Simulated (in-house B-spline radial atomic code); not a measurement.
# Dy²³⁺: binding energies from hole states

Aim: binding energies of the shells of Dy²³⁺, from runs with electrons taken out, set against the orbital energies of the parent.

Method: Dirac-Hartree-Fock, average of configuration, Fermi nucleus, basis-set limit. Code: in-house B-spline radial atomic code version 1.

## Step 1: The system

```
element       : dysprosium (Z = 66)
charge        : +23
electrons     : 43
configuration : [Kr] 4d7
Hamiltonian   : Dirac-Coulomb
nucleus       : Fermi, rms radius 5.222 fm
```

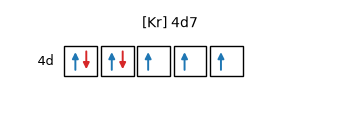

The shells outside the core, filled by Hund's rule for the drawing.

The boxes draw the filling by Hund's rule, which heavy ions in jj coupling don't follow; these runs average over all states of the configuration.

Settings, as recorded:

```ini
Z = 66
electrons = 43.0
configuration = [Kr] 4d7
hamiltonian = dirac
method = hf
spin_polarised = False
nucleus = fermi
rms_radius = 5.2218
mass_number = 164
atomic_mass = 163.929180819
speed_of_light = 137.035999084
```

This reference run was done before. Its total energy is -11939.899022 hartree, and its levels are (the highest eight at most):

| orbital | occupation | energy (eV) | <r> (bohr) |
| --- | --- | --- | --- |
| 3p3/2 | 4 | -2403.45 | 0.2352 |
| 3d3/2 | 4 | -2058.50 | 0.2083 |
| 3d5/2 | 6 | -2021.66 | 0.2123 |
| 4s1/2 | 2 | -1067.85 | 0.5009 |
| 4p1/2 | 2 | -981.04 | 0.5047 |
| 4p3/2 | 4 | -935.81 | 0.5263 |
| 4d3/2 | 2.8 | -796.80 | 0.5301 |
| 4d5/2 | 4.2 | -787.77 | 0.5369 |

## Step 2: The 3d3/2 hole

In configurations, a minus sign after the shell means j = l − 1/2 and a plus sign j = l + 1/2; the count of electrons follows.

The settings differ from step 1 so:

```diff
@@ -1,4 +1,4 @@
 Z = 66
-electrons = 43.0
-configuration = [Kr] 4d7
+electrons = 42.0
+configuration = 1s2 2s2 2p6 3s2 3p6 3d-3 3d+6 4s2 4p6 4d7
 hamiltonian = dirac
```

From the run's result record (rounded, not every field):

```text
{
  "status": "converged",
  "scf [iteration, energy, orbital gradient]": [
    [1, -11809.4754646, 3.87],
    [2, -11861.6364283, 0.869],
    [3, -11864.2083214, 0.33],
    [4, -11864.589587, 0.125],
    [5, -11864.6536097, 0.0307],
    [6, -11864.6569649, 0.000625],
    [7, -11864.6569667, 3.29e-05],
    [8, -11864.6569667, 1.73e-06],
    [9, -11864.6569667, 3.45e-08]
  ],
  "energy [hartree]": {"total": -11864.6569667, "kinetic": 13039.9573316, "nuclear": -28033.1626573, "coulomb": 3353.75796931, "exact_exchange": -225.209610271},
  "breit [hartree]": {"gaunt": 12.76905, "retardation": -1.342937, "frequency_dependence": -0.1867312},
  "qed [hartree]": {"self_energy": 9.110045, "uehling": -1.51428, "wichmann_kroll": 0.05027998},
  "recoil [hartree]": 0.02588062,
  "total_with_corrections [hartree]": -11845.7456548,
  "orbitals [hartree, bohr; first row names the columns]": [
    ["name", "occ", "eps", "<r>"],
    ["1s1/2", 2.0, -2018.321, 0.021115],
    ["2s1/2", 2.0, -365.48866, 0.089098],
    ["2p1/2", 2.0, -348.19107, 0.074395],
    ["2p3/2", 4.0, -318.85509, 0.081429],
    ["3s1/2", 2.0, -105.28843, 0.2313],
    ["3p1/2", 2.0, -97.662679, 0.22121],
    ["3p3/2", 4.0, -91.530889, 0.23369],
    ["3d3/2", 3.0, -79.056325, 0.20249],
    ["3d5/2", 6.0, -77.758423, 0.2103],
    ["4s1/2", 2.0, -41.234637, 0.49435],
    ["4p1/2", 2.0, -38.02663, 0.49719],
    ["4p3/2", 4.0, -36.319823, 0.51806],
    ["4d3/2", 2.8, -31.231252, 0.52343],
    ["4d5/2", 4.2, -30.879107, 0.52524]
  ],
  "sum_r [bohr^k]": {"-1": 424.7595, "1": 12.13089, "2": 5.521919},
  "energy_minus_base [hartree]": 75.2420554,
  "energy_minus_base_with_corrections [hartree]": 75.1720781
}
```

It took 0.62 s on 1 thread, shared host.

energy_minus_base is the energy less that of the reference run.

## Step 3: The 3d5/2 hole

The settings differ from step 2 so:

```diff
@@ -2,3 +2,3 @@
 electrons = 42.0
-configuration = 1s2 2s2 2p6 3s2 3p6 3d-3 3d+6 4s2 4p6 4d7
+configuration = 1s2 2s2 2p6 3s2 3p6 3d-4 3d+5 4s2 4p6 4d7
 hamiltonian = dirac
```

From the record:

```text
{
  "status": "converged",
  "scf [iteration, energy, orbital gradient]": [
    [1, -11811.1858927, 3.73],
    [2, -11862.9946524, 0.866],
    [3, -11865.5469835, 0.328],
    [4, -11865.9243449, 0.124],
    [5, -11865.9870312, 0.0308],
    [6, -11865.9904462, 0.000618],
    [7, -11865.990448, 1.75e-05],
    [8, -11865.990448, 5.7e-07]
  ],
  "energy [hartree]": {"total": -11865.990448, "kinetic": 13043.9889112, "nuclear": -28039.8693101, "coulomb": 3355.19879001, "exact_exchange": -225.308839144},
  "breit [hartree]": {"gaunt": 12.79795, "retardation": -1.343084, "frequency_dependence": -0.1859632},
  "qed [hartree]": {"self_energy": 9.106218, "uehling": -1.514244, "wichmann_kroll": 0.05027883},
  "recoil [hartree]": 0.02587556,
  "total_with_corrections [hartree]": -11847.0534189,
  "orbitals [hartree, bohr; first row names the columns]": [
    ["name", "occ", "eps", "<r>"],
    ["1s1/2", 2.0, -2018.2173, 0.021115],
    ["2s1/2", 2.0, -365.41104, 0.089103],
    ["2p1/2", 2.0, -348.27241, 0.074439],
    ["2p3/2", 4.0, -318.67843, 0.081412],
    ["3s1/2", 2.0, -105.26561, 0.23133],
    ["3p1/2", 2.0, -97.912586, 0.2211],
    ["3p3/2", 4.0, -91.382259, 0.23382],
    ["3d3/2", 4.0, -79.11143, 0.20644],
    ["3d5/2", 5.0, -77.700277, 0.20927],
    ["4s1/2", 2.0, -41.230544, 0.4944],
    ["4p1/2", 2.0, -38.042385, 0.49707],
    ["4p3/2", 4.0, -36.306432, 0.51821],
    ["4d3/2", 2.8, -31.224501, 0.51877],
    ["4d5/2", 4.2, -30.845841, 0.52701]
  ],
  "sum_r [bohr^k]": {"-1": 424.8612, "1": 12.12892, "2": 5.521903},
  "energy_minus_base [hartree]": 73.908574,
  "energy_minus_base_with_corrections [hartree]": 73.864314
}
```

It took 0.56 s on 1 thread, shared host.

## Step 4: The 4s hole

The settings differ from step 3 so:

```diff
@@ -2,3 +2,3 @@
 electrons = 42.0
-configuration = 1s2 2s2 2p6 3s2 3p6 3d-4 3d+5 4s2 4p6 4d7
+configuration = 1s2 2s2 2p6 3s2 3p6 3d10 4s1 4p6 4d7
 hamiltonian = dirac
```

From the record:

```text
{
  "status": "converged",
  "scf [iteration, energy, orbital gradient]": [
    [1, -11850.2609459, 4.25],
    [2, -11897.6776323, 0.883],
    [3, -11900.2778845, 0.328],
    [4, -11900.6489715, 0.121],
    [5, -11900.706905, 0.0321],
    [6, -11900.7106589, 0.00076],
    [7, -11900.7106612, 1.74e-05],
    [8, -11900.7106612, 2.64e-07]
  ],
  "energy [hartree]": {"total": -11900.7106612, "kinetic": 13071.3838925, "nuclear": -28150.4394951, "coulomb": 3406.51097153, "exact_exchange": -228.166030118},
  "breit [hartree]": {"gaunt": 12.82317, "retardation": -1.347679, "frequency_dependence": -0.1863413},
  "qed [hartree]": {"self_energy": 9.071435, "uehling": -1.508652, "wichmann_kroll": 0.05009662},
  "recoil [hartree]": 0.02578311,
  "total_with_corrections [hartree]": -11881.7828532,
  "orbitals [hartree, bohr; first row names the columns]": [
    ["name", "occ", "eps", "<r>"],
    ["1s1/2", 2.0, -2016.256, 0.021115],
    ["2s1/2", 2.0, -363.34227, 0.089152],
    ["2p1/2", 2.0, -346.16159, 0.074458],
    ["2p3/2", 4.0, -316.68108, 0.08147],
    ["3s1/2", 2.0, -104.00107, 0.23258],
    ["3p1/2", 2.0, -96.56757, 0.22223],
    ["3p3/2", 4.0, -90.265683, 0.23497],
    ["3d3/2", 4.0, -77.626902, 0.20801],
    ["3d5/2", 6.0, -76.269027, 0.21199],
    ["4s1/2", 1.0, -40.932323, 0.49748],
    ["4p1/2", 2.0, -37.531793, 0.50138],
    ["4p3/2", 4.0, -35.841607, 0.52276],
    ["4d3/2", 2.8, -30.838303, 0.52455],
    ["4d5/2", 4.2, -30.497682, 0.53114]
  ],
  "sum_r [bohr^k]": {"-1": 426.5364, "1": 11.93966, "2": 5.393056},
  "energy_minus_base [hartree]": 39.1883609,
  "energy_minus_base_with_corrections [hartree]": 39.1348797
}
```

Run time: 0.57 s. Hardware: 1 thread, shared host.

## Step 5: The 4p1/2 hole

The settings differ from step 4 so:

```diff
@@ -2,3 +2,3 @@
 electrons = 42.0
-configuration = 1s2 2s2 2p6 3s2 3p6 3d10 4s1 4p6 4d7
+configuration = 1s2 2s2 2p6 3s2 3p6 3d10 4s2 4p-1 4p+4 4d7
 hamiltonian = dirac
```

From the record:

```text
{
  "status": "converged",
  "scf [iteration, energy, orbital gradient]": [
    [1, -11853.5182779, 3.91],
    [2, -11900.900668, 0.883],
    [3, -11903.4728046, 0.329],
    [4, -11903.8407921, 0.122],
    [5, -11903.8983934, 0.0319],
    [6, -11903.9021089, 0.00073],
    [7, -11903.9021112, 1.56e-05],
    [8, -11903.9021112, 4.64e-07]
  ],
  "energy [hartree]": {"total": -11903.9021112, "kinetic": 13075.2510592, "nuclear": -28157.0798466, "coulomb": 3406.4882565, "exact_exchange": -228.561580257},
  "breit [hartree]": {"gaunt": 12.80125, "retardation": -1.344254, "frequency_dependence": -0.1863509},
  "qed [hartree]": {"self_energy": 9.101457, "uehling": -1.513252, "wichmann_kroll": 0.05024385},
  "recoil [hartree]": 0.02587671,
  "total_with_corrections [hartree]": -11884.9671365,
  "orbitals [hartree, bohr; first row names the columns]": [
    ["name", "occ", "eps", "<r>"],
    ["1s1/2", 2.0, -2016.3179, 0.021114],
    ["2s1/2", 2.0, -363.38607, 0.089136],
    ["2p1/2", 2.0, -346.14253, 0.074467],
    ["2p3/2", 4.0, -316.70777, 0.081464],
    ["3s1/2", 2.0, -104.04682, 0.23226],
    ["3p1/2", 2.0, -96.506447, 0.22255],
    ["3p3/2", 4.0, -90.274267, 0.23496],
    ["3d3/2", 4.0, -77.607569, 0.20799],
    ["3d5/2", 6.0, -76.269152, 0.21198],
    ["4s1/2", 2.0, -40.721528, 0.4981],
    ["4p1/2", 1.0, -37.728408, 0.50071],
    ["4p3/2", 4.0, -35.943173, 0.52237],
    ["4d3/2", 2.8, -30.729314, 0.52504],
    ["4d5/2", 4.2, -30.527694, 0.53101]
  ],
  "sum_r [bohr^k]": {"-1": 426.6371, "1": 11.93535, "2": 5.386418},
  "energy_minus_base [hartree]": 35.9969109,
  "energy_minus_base_with_corrections [hartree]": 35.9505964
}
```

Wall time 0.58 s (1 thread, shared host).

## Step 6: The 4p3/2 hole

The settings differ from step 5 so:

```diff
@@ -2,3 +2,3 @@
 electrons = 42.0
-configuration = 1s2 2s2 2p6 3s2 3p6 3d10 4s2 4p-1 4p+4 4d7
+configuration = 1s2 2s2 2p6 3s2 3p6 3d10 4s2 4p-2 4p+3 4d7
 hamiltonian = dirac
```

From the record:

```text
{
  "status": "converged",
  "scf [iteration, energy, orbital gradient]": [
    [1, -11855.1493441, 4.34],
    [2, -11902.5450803, 0.884],
    [3, -11905.127576, 0.328],
    [4, -11905.4967764, 0.121],
    [5, -11905.5544556, 0.0321],
    [6, -11905.5581962, 0.000803],
    [7, -11905.5581983, 1.53e-05],
    [8, -11905.5581983, 4.16e-07]
  ],
  "energy [hartree]": {"total": -11905.5581983, "kinetic": 13080.766567, "nuclear": -28166.5677853, "coulomb": 3408.92326686, "exact_exchange": -228.680246821},
  "breit [hartree]": {"gaunt": 12.81903, "retardation": -1.344208, "frequency_dependence": -0.1839682},
  "qed [hartree]": {"self_energy": 9.09939, "uehling": -1.513563, "wichmann_kroll": 0.05025538},
  "recoil [hartree]": 0.02584935,
  "total_with_corrections [hartree]": -11886.6054167,
  "orbitals [hartree, bohr; first row names the columns]": [
    ["name", "occ", "eps", "<r>"],
    ["1s1/2", 2.0, -2016.2003, 0.021114],
    ["2s1/2", 2.0, -363.31055, 0.089138],
    ["2p1/2", 2.0, -346.11341, 0.074455],
    ["2p3/2", 4.0, -316.60858, 0.081475],
    ["3s1/2", 2.0, -103.98315, 0.23231],
    ["3p1/2", 2.0, -96.514256, 0.22223],
    ["3p3/2", 4.0, -90.179136, 0.23533],
    ["3d3/2", 4.0, -77.562276, 0.20803],
    ["3d5/2", 6.0, -76.195263, 0.21201],
    ["4s1/2", 2.0, -40.693296, 0.49812],
    ["4p1/2", 2.0, -37.604588, 0.50135],
    ["4p3/2", 3.0, -35.944232, 0.52221],
    ["4d3/2", 2.8, -30.82585, 0.52481],
    ["4d5/2", 4.2, -30.41891, 0.53159]
  ],
  "sum_r [bohr^k]": {"-1": 426.7808, "1": 11.91757, "2": 5.366015},
  "energy_minus_base [hartree]": 34.3408237,
  "energy_minus_base_with_corrections [hartree]": 34.3123162
}
```

Wall time 0.62 s (1 thread, shared host).

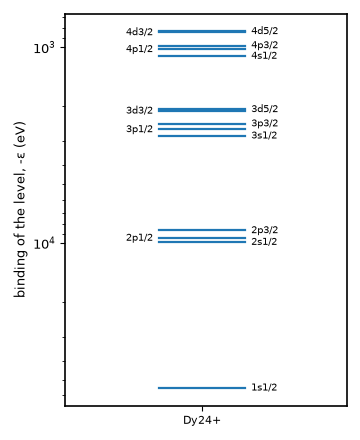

Orbital energies of this run on a logarithmic scale.

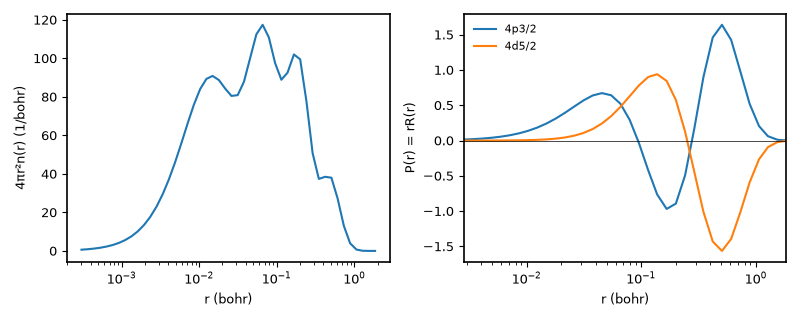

Radial density (left) and the radial functions of 4p3/2, 4d5/2 (right).

Clear maxima of the radial density (full grid of the record): 0.015, 0.066, 0.17 bohr.

## Step 7: The 4d hole

The settings differ from step 6 so:

```diff
@@ -2,3 +2,3 @@
 electrons = 42.0
-configuration = 1s2 2s2 2p6 3s2 3p6 3d10 4s2 4p-2 4p+3 4d7
+configuration = 1s2 2s2 2p6 3s2 3p6 3d10 4s2 4p6 4d6
 hamiltonian = dirac
```

From the record:

```text
{
  "status": "converged",
  "scf [iteration, energy, orbital gradient]": [
    [1, -11860.5399426, 3.66],
    [2, -11907.9796801, 0.874],
    [3, -11910.4477972, 0.327],
    [4, -11910.8053671, 0.122],
    [5, -11910.8622358, 0.0316],
    [6, -11910.8657745, 0.000565],
    [7, -11910.8657761, 1.93e-05],
    [8, -11910.8657761, 3.92e-07]
  ],
  "energy [hartree]": {"total": -11910.8657761, "kinetic": 13086.7567002, "nuclear": -28178.0193954, "coulomb": 3410.16719025, "exact_exchange": -229.770271147},
  "breit [hartree]": {"gaunt": 12.84014, "retardation": -1.34824, "frequency_dependence": -0.18595},
  "qed [hartree]": {"self_energy": 9.102705, "uehling": -1.513551, "wichmann_kroll": 0.05025574},
  "recoil [hartree]": 0.02587374,
  "total_with_corrections [hartree]": -11891.8945473,
  "orbitals [hartree, bohr; first row names the columns]": [
    ["name", "occ", "eps", "<r>"],
    ["1s1/2", 2.0, -2016.0702, 0.021115],
    ["2s1/2", 2.0, -363.30047, 0.089142],
    ["2p1/2", 2.0, -346.07681, 0.07446],
    ["2p3/2", 4.0, -316.60262, 0.081471],
    ["3s1/2", 2.0, -103.98694, 0.23227],
    ["3p1/2", 2.0, -96.504417, 0.2222],
    ["3p3/2", 4.0, -90.201999, 0.23497],
    ["3d3/2", 4.0, -77.545308, 0.20802],
    ["3d5/2", 6.0, -76.187505, 0.21201],
    ["4s1/2", 2.0, -40.791291, 0.49807],
    ["4p1/2", 2.0, -37.576007, 0.50142],
    ["4p3/2", 4.0, -35.888047, 0.52264],
    ["4d3/2", 2.4, -30.833173, 0.52482],
    ["4d5/2", 3.6, -30.494452, 0.53137]
  ],
  "sum_r [bohr^k]": {"-1": 426.9543, "1": 11.91031, "2": 5.353746},
  "energy_minus_base [hartree]": 29.0332459,
  "energy_minus_base_with_corrections [hartree]": 29.0231856
}
```

Run time: 0.55 s. Hardware: 1 thread, shared host.

## Step 8: What the holes cost

| hole | ΔSCF (eV) | with Breit, QED, recoil (eV) | −ε of the parent (eV) | −ε less ΔSCF (eV) |
| --- | --- | --- | --- | --- |
| 3d3/2 | 2047.44 | 2045.54 | 2058.50 | 11.06 |
| 3d5/2 | 2011.15 | 2009.95 | 2021.66 | 10.50 |
| 4s | 1066.37 | 1064.91 | 1067.85 | 1.48 |
| 4p1/2 | 979.53 | 978.27 | 981.04 | 1.51 |
| 4p3/2 | 934.46 | 933.69 | 935.81 | 1.35 |
| 4d | 790.03 | 789.76 | - | - |

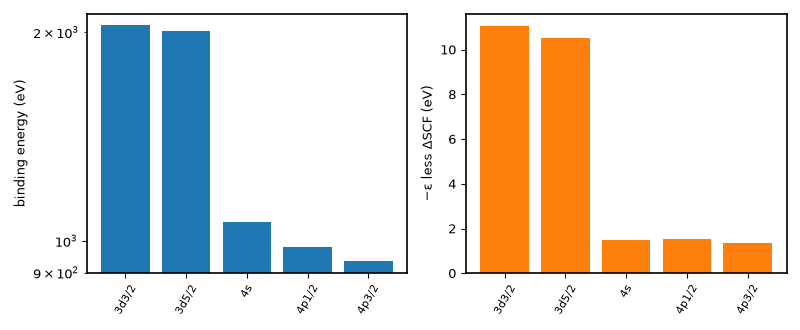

Binding energies (left) and their distance from the parent's orbital energies (right).

**Reading.** Koopmans' values overshoot, as they freeze the orbitals; relaxation lowers the cost by 11.1 eV for 3d3/2 and 1.35 eV for 4p3/2. The spin-orbit splitting of the 3d hole is 35.59 eV with those corrections. Two partly filled shells share a symmetry and can mix in the average, which may lower the energy, in these hole states: 3d3/2; 3d5/2. A dash stands where an open shell is averaged over j, so that no single parent level belongs to the hole. Values are for the free ion, measured from the vacuum level.
